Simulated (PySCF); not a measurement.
**C6H7NO: density, localisation and related maps**

The calculation's input:

```
{"job": {"xc": "wB97X-D", "basis": "pcSseg-1", "solvent": "chloroform", "kind": "nmr", "pop": true}, "charge": 0, "multiplicity": 1}
O      2.569654    -0.443221     1.329416
C      1.989422    -0.419160     0.074883
C      0.755092     0.453807     0.047560
C     -0.063040     0.584494    -1.079921
C     -1.168312     1.421711    -1.004090
C     -1.423884     2.102029     0.188050
C     -0.553039     1.906268     1.254326
N      0.507213     1.102843     1.181315
H      2.047292     0.196324     1.849586
H      1.705240    -1.438486    -0.255410
H      2.693481    -0.036940    -0.695698
H      0.168618     0.034052    -1.994960
H     -1.829406     1.544832    -1.865396
H     -2.282137     2.768659     0.289440
H     -0.714338     2.417200     2.209875
```

Command:

```sh
OMP_NUM_THREADS=1 python ens_run.py task.json out
```

Geometry: PBE0-D3(BJ)/def2-SVP.

The calculation used wB97X-D/pcSseg-1, SCF density, in a chloroform solvent model, non-relativistic (PySCF).

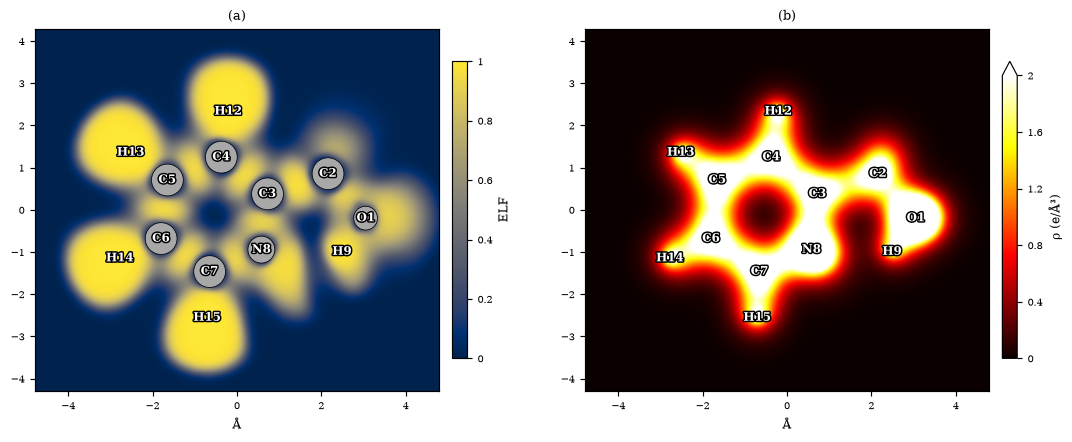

Figure 1. (a) ELF; (b) total electron density on the plane of atoms C5, C6 and H14. Grey discs cover the atomic cores in the ELF map.

> Interpret the plot.

- The section cuts through O, C, N and H sites.
- C–N (1.33 Å): ρ at the midpoint is about 2.5 e/Å³; the ELF peaks at about 0.90 between the atoms, as expected for localised, covalent bonding.
- C–O (1.38 Å): ρ is about 2.2 e/Å³ halfway, with its minimum of 1.9 e/Å³ about 0.5 Å from C; the ELF peaks at about 0.90 between the atoms; a polar covalent bond.
- C–C (1.39 Å): ρ is about 2.1 e/Å³ halfway; the ELF peaks at about 0.95 between the atoms; localised, covalent bonding.
- O–H (0.98 Å): ρ at the midpoint is about 3.7 e/Å³; the ELF climbs to about 1 towards the hydrogen, as it does in any bond to H: an ordinary covalent bond to hydrogen.
- C–C (1.51 Å): ρ is about 1.7 e/Å³ halfway; the ELF peaks at about 0.95 between the atoms; localised, covalent bonding.
- The ELF also peaks beside N8 and O1, away from the bonds: lone-pair regions.

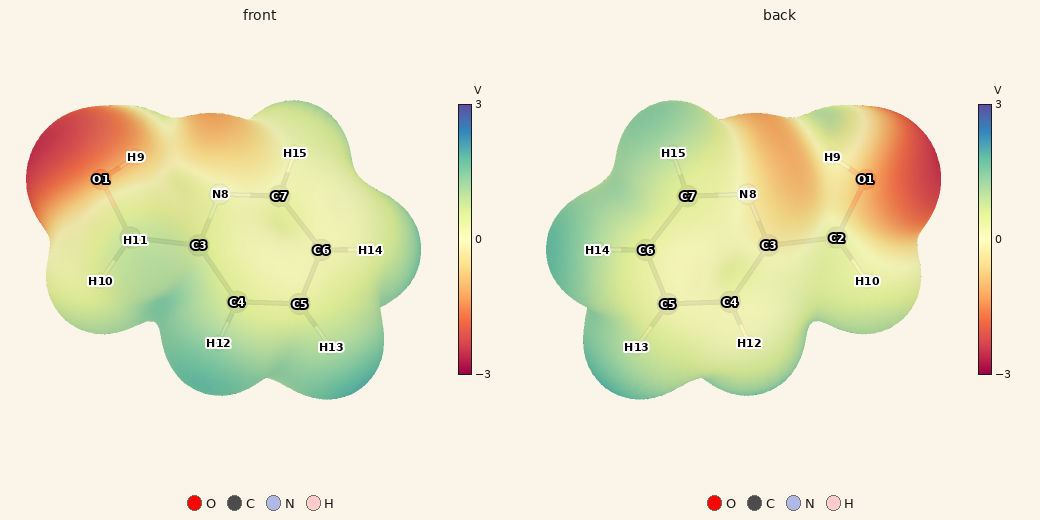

Figure 2. The molecular electrostatic potential painted on the density surface at 0.004 e/bohr³, seen from the front and from behind; the colour scale runs from red (negative) to blue (positive).

> Where is the surface potential most negative and most positive?

The most negative region (about −2.5 V, or −58 kcal/mol for a unit charge) lies over O1, the most positive (about +1.9 V, or +44 kcal/mol for a unit charge) over H12 and H13. O1 is a likely acceptor of a hydrogen bond.

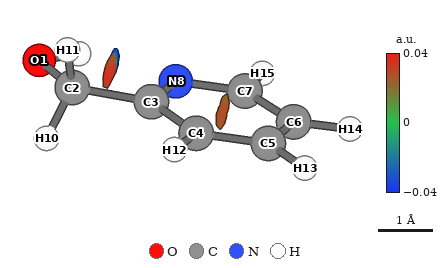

Figure 3. Non-covalent interaction (NCI) plot: the surface where the reduced density gradient is 0.4, for densities under 0.05 a.u., coloured by sign(λ₂)ρ; seen at an oblique angle.

> Identify the weak interactions.

H9···N8 (1.9 Å): a hydrogen bond (blue, attractive); inside the ring or cage of C3, C4, C5, C6, C7 and N8: steric crowding (red).

The wB97X-D/pcSseg-1 NMR shielding run behind this (15 atoms in its input) took 37 s on one thread of Arm Neoverse V2, with a peak memory of 1 GiB. The host was shared with other jobs.
